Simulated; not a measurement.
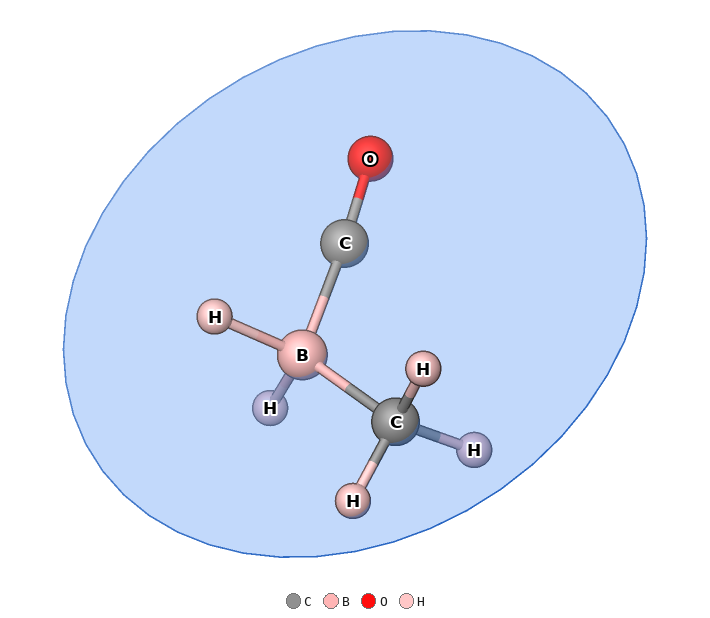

All proper rotation axes (lines) and mirror planes (discs) of the structure are drawn in. Depth is shown by fading: the farther an atom, the more it takes the colour of the background. Computed geometry: PBE-D4/def2-SVP optimisation. No frequency run is at hand to confirm it as a minimum.

### Name the symmetry elements and the point group.

It has 1 mirror plane. Point group Cs. The group has 2 operations. The geometry is achiral, and symmetry allows a dipole moment.

Timing: the calculation behind this (9 atoms in its input) took 24 s on 2 threads of Intel Xeon 6975P-C. The host was shared, and the program was a development build.
